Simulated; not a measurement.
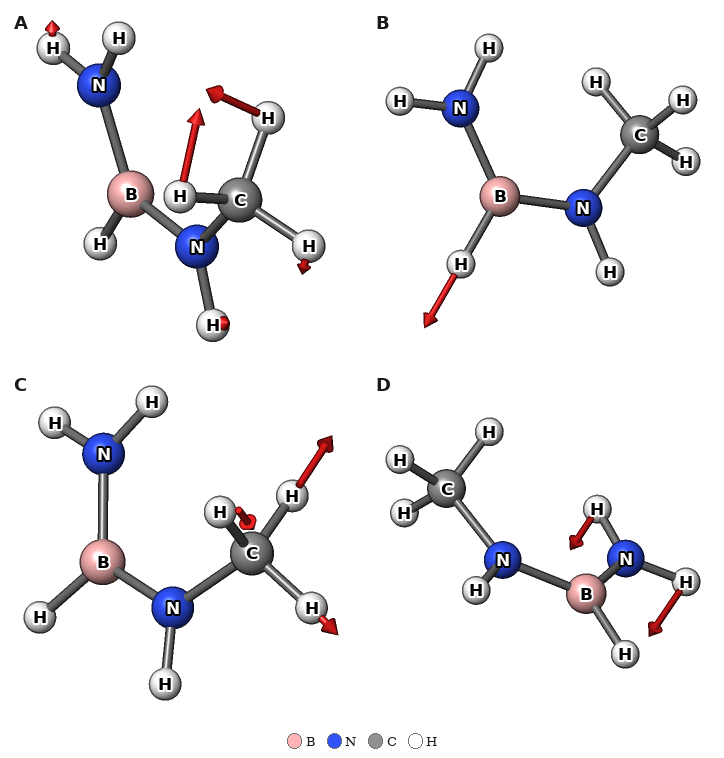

4 normal modes of one molecule or complex, as arrows. Harmonic vibrations computed with RKS PBE0-D4/def2-TZVP at a stationary point of the same level.

Question: Match the panels to the wavenumbers 380 cm⁻¹, 1499 cm⁻¹, 2598 cm⁻¹, 3068 cm⁻¹.

Answer: A: 1499 cm⁻¹, H–C–H bending
B: 2598 cm⁻¹, B–H stretching
C: 3068 cm⁻¹, out-of-phase stretching of 2 C–H bonds
D: 380 cm⁻¹, a torsion or out-of-plane motion in which bond lengths and bond angles hardly change

Time and hardware: the PBE0-D4/def2-TZVP vibrational analysis behind this (11 atoms in its input) took 76 s of wall time on 4 threads of Arm Neoverse V1. The host was shared with other jobs. The program was a development build.
